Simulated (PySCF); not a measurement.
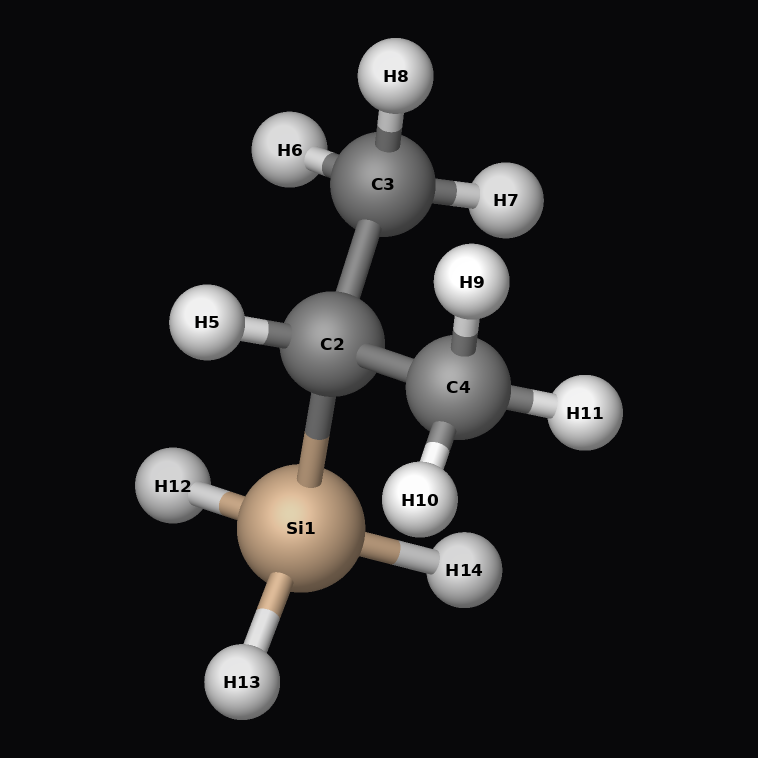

The geometry was computed by an optimisation with PBE0-D3(BJ)/def2-SVP. No frequency run is at hand to confirm it as a minimum. Properties computed with B3LYP/pcJ-1 indirect spin-spin coupling, non-relativistic, gas phase (PySCF 2.14.0). Isotopes: 13C, 1H, 29Si.

Give the spin–spin coupling constants of these pairs, with the number of bonds between them: Si1/H13, Si1/H12, Si1/C2, Si1/H14, Si1/H5, Si1/H6, Si1/H8, Si1/H7, Si1/H9.

```
    pair  bonds apart  J (Hz)
Si1, H13            1  −203.6
Si1, H12            1  −203.8
 Si1, C2            1   −53.4
Si1, H14            1  −202.1
 Si1, H5            2     6.5
 Si1, H6            3    −3.2
 Si1, H8            3   −20.3
 Si1, H7            3    −4.8
 Si1, H9            3   −20.3
```

The B3LYP/pcJ-1 indirect spin-spin coupling run behind this (14 atoms in its input) took 32 s on one thread of Intel Xeon Platinum 8259CL, with a peak memory of 0.92 GiB. The host was shared, so the time is rough.
